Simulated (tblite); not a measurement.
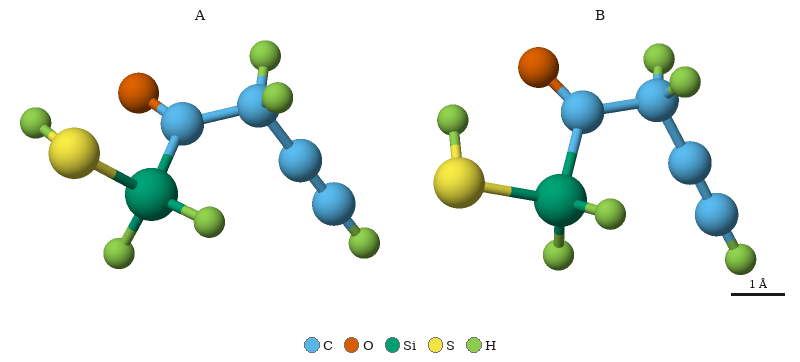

Two geometries of C₄H₆OSSi, drawn at one scale. One is the start of a relaxation, the other its converged end. The picture is a ball-and-stick view, seen at a tilt.

Computed with tblite, GFN2-xTB geometry optimisation, gas phase. 

> Which one is relaxed?

Structure B is the relaxed one. The O atom moves most after the best rigid fit: 0.97 Å. By element the largest moves are O 0.97 Å, S 0.86 Å, H 0.82 Å, C 0.42 Å, Si 0.21 Å. Among the contacts that change: C–Si 1.877 → 1.928 Å, C–C 1.490 → 1.444 Å, H–Si 1.487 → 1.455 Å, S–Si 2.158 → 2.131 Å. Among the angles between lasting bonds that change: C–Si–S 109.9° → 102.9°, H–Si–H 108.4° → 113.3°, C–C–H 110.4° → 106.0°. Groups turn about C–Si by about 45°, S–Si by about 45°, C–C by about 35°. Over 146 geometry steps the energy falls by 21.0 kJ/mol. The run took 1.6 s on 1 thread of Arm Neoverse N1 (shared host).
